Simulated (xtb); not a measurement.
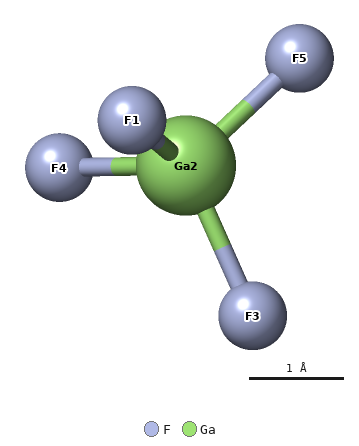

Figure 1. The structure as given in the input (ball-and-stick view, seen at a tilt; atoms are numbered from 1 in the order of the input). Sticks mark near contacts. Bond lengths as drawn: F–Ga 1.76 Å.

## Geometry relaxation, with input and output: GaF$_{4}$ (charge −2)

- system: GaF$_{4}$, charge −2, multiplicity 2
- method: GFN-FF (xtb 6.7.1)

The geometry comes from this level: GFN2-xTB.

## The program's output
```
* xtb version 6.7.1
$$$$$$$$$$$$$$$$$$$$$$$$$$$$$$$$$$$$$$$$$$$$$$$$$$$$$$$$$$$$$$$$$$$$$$$$
 CONSTRAINTS & SCANS: DEBUG SECTION
$$$$$$$$$$$$$$$$$$$$$$$$$$$$$$$$$$$$$$$$$$$$$$$$$$$$$$$$$$$$$$$$$$$$$$$$
   ID    Z sym.   atoms
    1    9 F      1, 3-5
    2   31 Ga     2
$$$$$$$$$$$$$$$$$$$$$$$$$$$$$$$$$$$$$$$$$$$$$$$$$$$$$$$$$$$$$$$$$$$$$$$$

           -------------------------------------------------
          |                Calculation Setup                |
           -------------------------------------------------

          program call               : xtb input.xyz -o -c -2 --uhf 1 -v --dipole --gfnff
          coordinate file            : input.xyz
          xtbhome directory          : .
          path for xtb               : [file]
          xcontrol input file        : input.xyz
          omp threads                :                     1

          entering GFN-FF setup routine... 5

          ==================== Thresholds ====================
          CN  :   150.00000
          rep :   500.00000
          disp:  2500.00000
          HB1 :   250.00000
          HB2 :   450.00000

          Pauling EN used:
          Z : 9  EN :  3.98
          Z :31  EN :  1.81
          electric field strengths (au): 0.000

           -------------------------------------------------
          |           Force Field Initialization            |
           -------------------------------------------------

          distances ...
          ----------------------------------------
          generating topology and atomic info file ...
          pair mat ...
          computing topology distances matrix with Floyd-Warshall algo ...
          making topology EEQ charges ...
          #fragments for EEQ constrain: 1
          ----------------------------------------
          generating topology and atomic info file ...
          pair mat ...
          computing topology distances matrix with Floyd-Warshall algo ...
          making topology EEQ charges ...
          #fragments for EEQ constrain: 1
          rings ...
          # BATM   0
          # H in HB   0

  atom   neighbors  erfCN metchar sp-hybrid imet pi  qest     coordinates
    1  F       1    0.98   0.00         0    0    0  -0.561   -1.138182    0.104483    3.132523
    2  Ga      4    3.49   0.01         3    1    0   0.244   -0.000094   -0.000113    0.000151
    3  F       1    0.98   0.00         0    0    0  -0.561    2.612338   -2.066189   -0.167770
    4  F       1    0.98   0.00         0    0    0  -0.561   -2.419227   -1.092923   -2.018624
    5  F       1    0.98   0.00         0    0    0  -0.561    0.945165    3.054761   -0.946280

molecular fragment  # atoms  topo charge
       1             5            -2.000

          #atoms :   5
          #bonds :   4

 bond atoms        type  in ring    R      R0    piBO    fqq  kbond(tot)  alp
F  Ga     1    2      5    0     1.764   1.695   0.000   1.850  -0.088   0.624
Ga F      2    3      5    0     1.765   1.695   0.000   1.850  -0.088   0.624
Ga F      2    4      5    0     1.765   1.695   0.000   1.850  -0.088   0.624
Ga F      2    5      5    0     1.765   1.695   0.000   1.850  -0.088   0.624
          #angl  :   6

 angle atoms        phi0    phi      FC  pi rings
    2    3    1   109.500 109.519   0.038 F   0
    2    4    1   109.500 109.351   0.038 F   0
    2    4    3   109.500 109.557   0.038 F   0
    2    5    1   109.500 109.549   0.038 F   0
    2    5    3   109.500 109.340   0.038 F   0
    2    5    4   109.500 109.511   0.038 F   0
 torsion atoms        nrot   rings    phi0    phi      FC
 out-of-plane atoms          phi0    phi      FC
          #tors  :   0
          #nmol  :   1
          #optfrag :   1

 GFN-FF setup done.

           -------------------------------------------------
          |                   G F N - F F                   |
          |          A general generic force-field          |
          |                  Version 1.0.3                  |
           -------------------------------------------------
          Number of HB bonds (bound hydrogen)     0
          Number of HB bonds (unbound hydrogen)   0
          Number of XB bonds                      0

 E+G (total)                   0 d,  0 h,  0 min,  0.000 sec
 distance/D3 list               ...        0 min,  0.000 sec (  2.043%)
 non bonded repulsion           ...        0 min,  0.000 sec ( 20.902%)
 dCN                            ...        0 min,  0.000 sec (  2.801%)
 EEQ energy and q               ...        0 min,  0.000 sec ( 11.462%)
 D3                             ...        0 min,  0.000 sec ( 14.739%)
 EEQ gradient                   ...        0 min,  0.000 sec (  8.899%)
 bonds                          ...        0 min,  0.000 sec (  9.576%)
 bend and torsion               ...        0 min,  0.000 sec (  6.953%)
 bonded ATM                     ...        0 min,  0.000 sec (  0.607%)
 HB/XB (incl list setup)        ...        0 min,  0.000 sec ( 13.156%)

         :::::::::::::::::::::::::::::::::::::::::::::::::::::
         ::                     SUMMARY                     ::
         :::::::::::::::::::::::::::::::::::::::::::::::::::::
         :: total energy              -2.454116557052 Eh    ::
         :: gradient norm              0.037503491482 Eh/a0 ::
         ::.................................................::
         :: bond energy               -0.347840731283 Eh    ::
         :: angle energy               0.000000153758 Eh    ::
         :: torsion energy             0.000000000000 Eh    ::
         :: repulsion energy           0.015390278060 Eh    ::
         :: electrostat energy        -2.120251462330 Eh    ::
         :: dispersion energy         -0.001414795257 Eh    ::
         :: HB energy                  0.000000000000 Eh    ::
         :: XB energy                  0.000000000000 Eh    ::
         :: bonded atm energy          0.000000000000 Eh    ::
         :: external energy            0.000000000000 Eh    ::
         :: add. restraining           0.000000000000 Eh    ::
         :: total charge              -2.000000000000 e     ::
         ::.................................................::
         :: atomisation energy         0.000000000000 Eh    ::
         :::::::::::::::::::::::::::::::::::::::::::::::::::::

      -----------------------------------------------------------
     |                   =====================                   |
     |                        A N C O P T                        |
     |                   =====================                   |
     |               Approximate Normal Coordinate               |
     |                Rational Function Optimizer                |
      -----------------------------------------------------------
      -----------------------------------------------------------
     |                   =====================                   |
     |                        A N C O P T                        |
     |                   =====================                   |
     |               Approximate Normal Coordinate               |
     |                Rational Function Optimizer                |
      -----------------------------------------------------------

          ...................................................
          :                      SETUP                      :
          :.................................................:
          :   optimization level            normal          :
          :   max. optcycles                   200          :
          :   ANC micro-cycles                  20          :
          :   degrees of freedom                 9          :
          :.................................................:
          :   RF solver                   davidson          :
          :   write xtbopt.log                true          :
          :   linear?                        false          :
          :   energy convergence         0.5000000E-05 Eh   :
          :   grad. convergence          0.1000000E-02 Eh/α :
          :   maxmium RF displ.          1.0000000          :
          :   Hlow (freq-cutoff)         0.1000000E-01      :
          :   Hmax (freq-cutoff)         5.0000000          :
          :   S6 in model hess.         20.0000000          :
          ...................................................

generating ANC from exact Hessian ...
Using GFN-FF Lindh-Hessian
 Shifting diagonal of input Hessian by    0.0000000000000000
 Lowest  eigenvalues of input Hessian
    0.000000    0.000000    0.000000    0.000000    0.000000    0.000000
    0.102457    0.102630    0.135078    0.135357    0.135422    0.511102
    1.304839    1.305693    1.308409
 Highest eigenvalues
    0.135357    0.135422    0.511102    1.304839    1.305693    1.308409

........................................................................
.............................. CYCLE    1 ..............................
........................................................................
     iter. time                 ...        0 min,  0.000 sec
 * total energy  :    -2.4541166 Eh     change        0.0000000E+00 Eh
   gradient norm :     0.0375035 Eh/α   predicted     0.0000000E+00 (   0.00%)
   displ. norm   :     0.0729917 α      lambda       -0.2737307E-02
   maximum displ.:     0.0729861 α      in ANC's #6, #2, #1, ...

........................................................................
.............................. CYCLE    2 ..............................
........................................................................
     iter. time                 ...        0 min,  0.000 sec
 * total energy  :    -2.4564103 Eh     change       -0.2293694E-02 Eh
   gradient norm :     0.0254683 Eh/α   predicted    -0.1375945E-02 ( -40.01%)
   displ. norm   :     0.1509503 α      lambda       -0.3844152E-02
   maximum displ.:     0.1509324 α      in ANC's #6, #2, #1, ...

........................................................................
.............................. CYCLE    3 ..............................
........................................................................
     iter. time                 ...        0 min,  0.000 sec
 * total energy  :    -2.4585064 Eh     change       -0.2096187E-02 Eh
   gradient norm :     0.0027888 Eh/α   predicted    -0.1965871E-02 (  -6.22%)
   displ. norm   :     0.0185672 α      lambda       -0.5176557E-04
   maximum displ.:     0.0185537 α      in ANC's #6, #2, #1, ...

........................................................................
.............................. CYCLE    4 ..............................
........................................................................
     iter. time                 ...        0 min,  0.000 sec
 * total energy  :    -2.4585341 Eh     change       -0.2765886E-04 Eh
   gradient norm :     0.0002010 Eh/α   predicted    -0.2589309E-04 (  -6.38%)
   displ. norm   :     0.0022200 α      lambda       -0.2982007E-06
   maximum displ.:     0.0021272 α      in ANC's #6, #2, #1, ...

........................................................................
.............................. CYCLE    5 ..............................
........................................................................
     iter. time                 ...        0 min,  0.000 sec
 * total energy  :    -2.4585342 Eh     change       -0.1278682E-06 Eh
   gradient norm :     0.0001031 Eh/α   predicted    -0.1477874E-06 (  15.58%)
   displ. norm   :     0.0007232 α      lambda       -0.5068480E-07
   maximum displ.:     0.0006440 α      in ANC's #6, #2, #1, ...

   *** GEOMETRY OPTIMIZATION CONVERGED AFTER 5 ITERATIONS ***

------------------------------------------------------------------------
 total energy gain   :        -0.0044177 Eh       -2.7721 kcal/mol
 total RMSD          :         0.1094072 a0        0.0579 Å
 total power (kW/mol):        -2.3197172 (step)********** (real)
------------------------------------------------------------------------

 ANCopt (total)                0 d,  0 h,  0 min,  0.001 sec
 optimizer setup                ...        0 min,  0.000 sec ( 10.559%)
 model hessian                  ...        0 min,  0.000 sec ( 14.085%)
 ANC generation                 ...        0 min,  0.000 sec ( 10.620%)
 coordinate transformation      ...        0 min,  0.000 sec (  2.443%)
 single point calculation       ...        0 min,  0.000 sec ( 14.822%)
 optimization log               ...        0 min,  0.000 sec ( 12.457%)
 hessian update                 ...        0 min,  0.000 sec (  1.055%)
 rational function              ...        0 min,  0.000 sec ( 15.623%)

================
 final structure:
================
5
 xtb: 6.7.1
F           -0.62346919716332        0.05786390680304        1.71891652593433
Ga          -0.00001001120207       -0.00001182537658        0.00001508106838
F            1.43227556155597       -1.13441069840020       -0.09189648687750
F           -1.32625942394549       -0.59966870530604       -1.10823915895172
F            0.51746307075491        1.67623732227978       -0.51879596117350

 Bond Distances (Angstroems)
 ---------------------------
F1-Ga2=1.8294        Ga2-F1=1.8294        Ga2-F3=1.8294        Ga2-F4=1.8294        Ga2-F5=1.8294        F3-Ga2=1.8294
F4-Ga2=1.8294        F5-Ga2=1.8294
 Ga F  Rav=1.8294 sigma=0.0000  Rmin=1.8294  Rmax=1.8294     4

 selected bond angles (degree)
 --------------------
F3-Ga2-F1=109.49               F4-Ga2-F1=109.42               F4-Ga2-F3=109.51               F5-Ga2-F1=109.50
F5-Ga2-F3=109.42               F5-Ga2-F4=109.49

 selected dihedral angles (degree)
 ---------------------------------

           -------------------------------------------------
          |                Final Singlepoint                |
           -------------------------------------------------
         :::::::::::::::::::::::::::::::::::::::::::::::::::::
         ::                     SUMMARY                     ::
         :::::::::::::::::::::::::::::::::::::::::::::::::::::
         :: total energy              -2.458534225226 Eh    ::
         :: gradient norm              0.000103068324 Eh/a0 ::
         ::.................................................::
         :: bond energy               -0.337978945978 Eh    ::
         :: angle energy               0.000000032551 Eh    ::
         :: torsion energy             0.000000000000 Eh    ::
         :: repulsion energy           0.009401870503 Eh    ::
         :: electrostat energy        -2.128562456730 Eh    ::
         :: dispersion energy         -0.001394725573 Eh    ::
         :: HB energy                  0.000000000000 Eh    ::
         :: XB energy                  0.000000000000 Eh    ::
         :: bonded atm energy          0.000000000000 Eh    ::
         :: external energy            0.000000000000 Eh    ::
         :: add. restraining           0.000000000000 Eh    ::
         :: total charge              -2.000000000000 e     ::
         ::.................................................::
         :: atomisation energy         0.000000000000 Eh    ::
         :::::::::::::::::::::::::::::::::::::::::::::::::::::

           -------------------------------------------------
          |                Property Printout                |
           -------------------------------------------------

molecular dipole:
                 x           y           z       tot (Debye)
 q only:       -0.000      -0.000       0.000       0.000
           -------------------------------------------------
          |                Geometry Summary                 |
           -------------------------------------------------

      molecular mass/u    :      145.7166787
   center of mass at/Å    :       -0.0000035      -0.0000028       0.0000052
  moments of inertia/u·Å² :        0.1694462E+03   0.1695907E+03   0.1696238E+03
rotational constants/cm⁻¹ :        0.9948663E-01   0.9940186E-01   0.9938246E-01

optimized geometry written to: xtbopt.xyz

           -------------------------------------------------
          | TOTAL ENERGY               -2.458534225226 Eh   |
          | GRADIENT NORM               0.000103068324 Eh/α |
           -------------------------------------------------
########################################################################
[WARNING] Runtime exception occurred
-1- gfnff_setup: Could not read topology file.
########################################################################

------------------------------------------------------------------------
 unit  open   action     filename
   10 false : read       input.xyz
   10 false : read       input.xyz
   10 false : read       input.xyz
   10 false : read       [file]
   10 false : written    gfnff_topo
   10 false : written    gfnff_charges
   10 false : written    xtbopt.log
   11 false : created    .xtboptok
   11 false : replaced   gfnff_charges
   10 false : written    xtbopt.xyz

------------------------------------------------------------------------
------------------------------------------------------------------------
 total:
 *  cpu-time:     0 d,  0 h,  0 min,  0.004 sec
 * ratio c/w:     0.793 speedup
 SCF:
 *  cpu-time:     0 d,  0 h,  0 min,  0.000 sec
 * ratio c/w:     0.998 speedup
 ANC optimizer:
 *  cpu-time:     0 d,  0 h,  0 min,  0.001 sec
 * ratio c/w:     0.591 speedup
```

## File xtbopt.xyz
```
5
 energy: -2.458534225226 gnorm: 0.000103068324 xtb: 6.7.1
F           -0.62346919716332        0.05786390680304        1.71891652593433
Ga          -0.00001001120207       -0.00001182537658        0.00001508106838
F            1.43227556155597       -1.13441069840020       -0.09189648687750
F           -1.32625942394549       -0.59966870530604       -1.10823915895172
F            0.51746307075491        1.67623732227978       -0.51879596117350
```

## Standard error
```
normal termination of xtb
```

## Trajectory as extended XYZ (Å, eV, eV/Å), 5 frames, from step=0 to step=4
```
5
Properties=species:S:1:pos:R:3 step=0 energy=-66.77991
F    -0.6023    0.0553    1.6577
Ga   -0.0001   -0.0001    0.0001
F     1.3824   -1.0934   -0.0888
F    -1.2802   -0.5784   -1.0682
F     0.5002    1.6165   -0.5008
5
Properties=species:S:1:pos:R:3 step=1 energy=-66.84233
F    -0.6087    0.0560    1.6759
Ga    0.0000   -0.0001    0.0001
F     1.3974   -1.1055   -0.0897
F    -1.2940   -0.5847   -1.0801
F     0.5054    1.6343   -0.5062
5
Properties=species:S:1:pos:R:3 step=2 energy=-66.89937
F    -0.6219    0.0575    1.7137
Ga    0.0000    0.0000    0.0000
F     1.4282   -1.1307   -0.0917
F    -1.3225   -0.5978   -1.1047
F     0.5162    1.6711   -0.5173
5
Properties=species:S:1:pos:R:3 step=3 energy=-66.90012
F    -0.6234    0.0578    1.7183
Ga    0.0000    0.0000    0.0000
F     1.4319   -1.1339   -0.0919
F    -1.3260   -0.5995   -1.1078
F     0.5174    1.6757   -0.5187
5
Properties=species:S:1:pos:R:3 step=4 energy=-66.90012
F    -0.6235    0.0579    1.7189
Ga    0.0000    0.0000    0.0000
F     1.4323   -1.1344   -0.0919
F    -1.3263   -0.5997   -1.1082
F     0.5175    1.6762   -0.5188
```

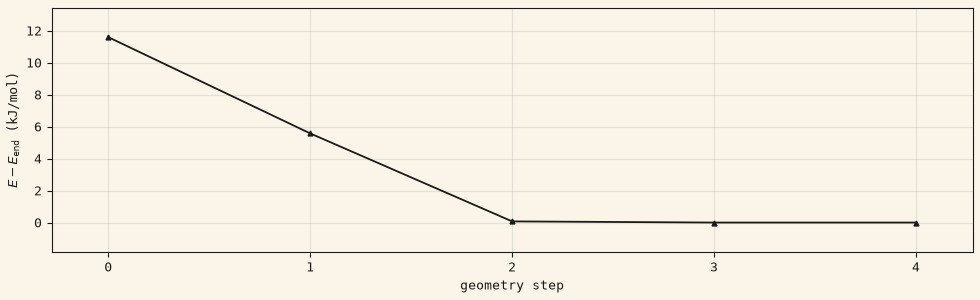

Figure 2. Progress of the relaxation, step by step (steps are counted from 0).

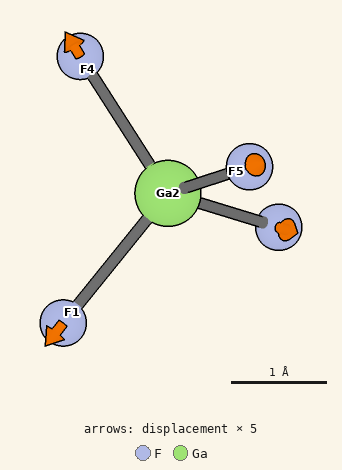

Figure 3. The starting structure with the displacements as orange arrows, magnified 5 times (ball-and-stick view, seen at a tilt). The two geometries are laid on each other by the best rigid fit. The largest moves after the best rigid fit, 0.065 Å, are those of F1, F3, F4 and F5. Ga stays in place. Among the contacts that change: F1–Ga2 1.764 → 1.829 Å. After 4 geometry steps the energy has fallen by 11.6 kJ/mol. (Atoms are counted from 1 in the order of the input.)

This output came from the following input.

## Input file (input.xyz)
```
5

F     -0.602300     0.055290     1.657660
Ga    -0.000050    -0.000060     0.000080
F      1.382390    -1.093380    -0.088780
F     -1.280200    -0.578350    -1.068210
F      0.500160     1.616510    -0.500750
```

Run as:
```bash
xtb input.xyz -o -c -2 --uhf 1 -v --dipole --gfnff > out.txt
```

## Key numbers

| quantity | value |
| --- | --- |
| outcome | converged |
| total energy | −2.458534 hartree |
| dispersion energy | −0.001395 hartree |
| hardware | 1 thread of Intel Xeon (Sapphire Rapids), 256 GiB of memory available, shared host |
| peak memory | 0.068 GiB |
